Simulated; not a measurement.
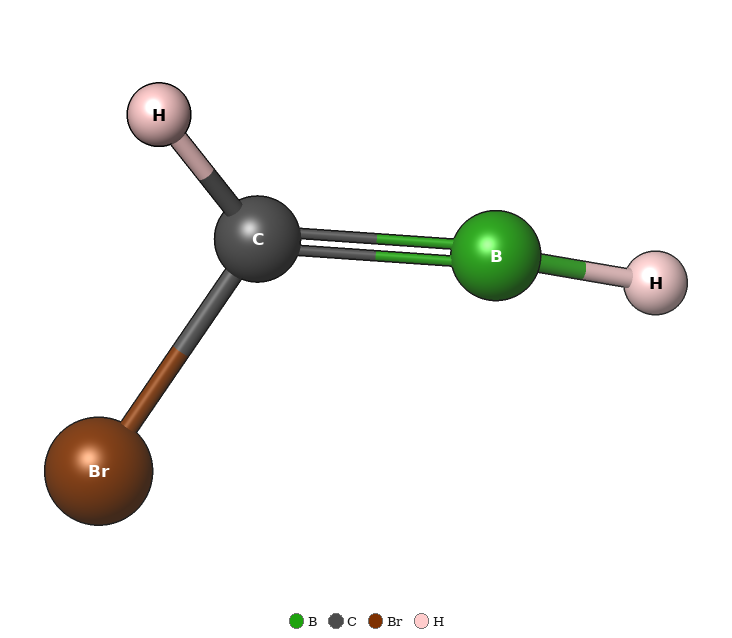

Geometry: atoms displaced at random (about 0.1 Å) from a stationary point of GFN2-xTB. Level of theory: RKS BHLYP-D4/def2-TZVPP.

> Estimate the dipole moment.

1.98 D.

Timing: the BHLYP-D4/def2-TZVPP run behind this (5 atoms in its input) needed 1.3 s of wall time on 4 threads (processor not recorded). The program was a development build.
